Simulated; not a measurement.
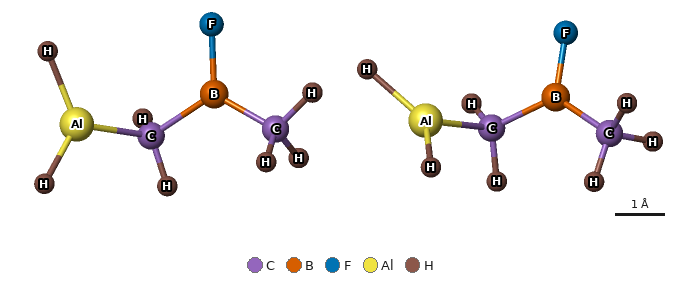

Two geometries of C₂H₇AlBF (coarse preliminary run), drawn at one scale. One is the start of a relaxation, the other its converged end. Style: ball-and-stick. Shown face on.

All numbers below come from RKS PBE-D4/def2-SVP. Settings: force threshold 0.03 eV/Å; at most 200 steps.

Which of the two is the end point?

The right one is the relaxed one. The start comes from a force field. An H atom moves most after the best rigid fit: 1.19 Å. By element the largest moves are H 1.19 Å, F 0.58 Å, C 0.25 Å, Al 0.22 Å, B 0.21 Å. Among the contacts that change: B–C 1.637 → 1.551 Å, B–F 1.432 → 1.358 Å, Al–C 1.919 → 1.977 Å, B–C 1.525 → 1.576 Å. Among the angles between lasting bonds that change: B–C–H 105.0° → 113.7°, Al–C–H 112.1° → 104.0°, B–C–H 105.3° → 111.5°. Among other motions, groups turn about Al–C by about 45°, B–C by about 45°, B–C by about 25°. Over 21 accepted moves (22 points after the start) the energy falls by 41.3 kJ/mol. Largest force component: 2.5 eV/Å at the start, 0.013 eV/Å at the end. The line search rejected the trial step at point 15 of the run, counted from 0. The forces were under the threshold at step 16 (counted from 0), but the run went on from there. The run took 25 s on 4 threads of AMD EPYC 7B13, with other jobs on the host.
